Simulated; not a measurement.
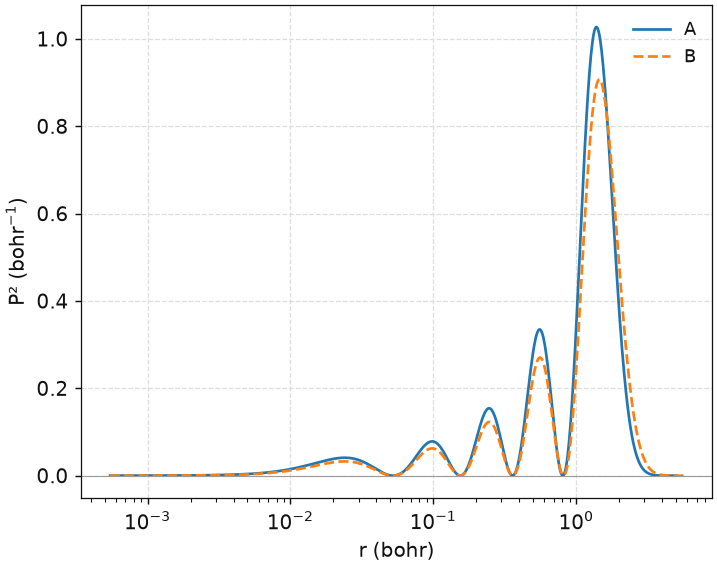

Two charge states of uranium were computed: U⁴⁺ in [Rn] 5f2 (5f5/2: 2); U⁸⁺ in [Xe] 4f14 5d10 6s1 6p5 (6p1/2: 2, 6p3/2: 3). All numbers are computed, not measured: Dirac Kohn-Sham, BLYP, spin-unpolarised, spherical densities, finite nucleus (the in-house radial solver).

The plot shows P² of the 6p1/2 orbital in both runs (large components where relativistic).

Assign A and B.

Answer. A is U⁸⁺ in [Xe] 4f14 5d10 6s1 6p5 (6p1/2: 2, 6p3/2: 3) (⟨r⟩ = 1.47 bohr, eigenvalue −123.3 eV); B is U⁴⁺ in [Rn] 5f2 (5f5/2: 2) (⟨r⟩ = 1.59 bohr, eigenvalue −65.1 eV). Fewer electrons screen less, so the orbital shrinks.

Time and hardware: of two timed runs behind this, the shorter took 0.22 s of wall time and the longer 0.26 s, on one thread (processor not recorded).
